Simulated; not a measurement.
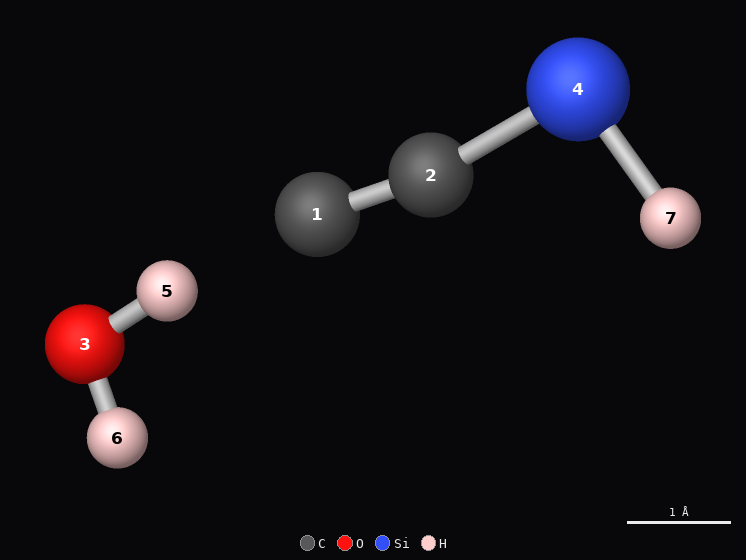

The atoms are numbered. Charge −1, singlet. The geometry was computed by an optimisation with PBE-D4/def2-SVPD. No frequency run is at hand to confirm it as a minimum.

Estimate the angles C1–C2–Si4, H5–O3–H6, C2–Si4–H7.

```csv
angle,degrees
C1–C2–Si4,169.8
H5–O3–H6,101.8
C2–Si4–H7,98.1
```

The calculation behind this (7 atoms in its input) needed 65 s on 2 threads of Arm Neoverse V1. The host was shared with other jobs. The program was a development build.
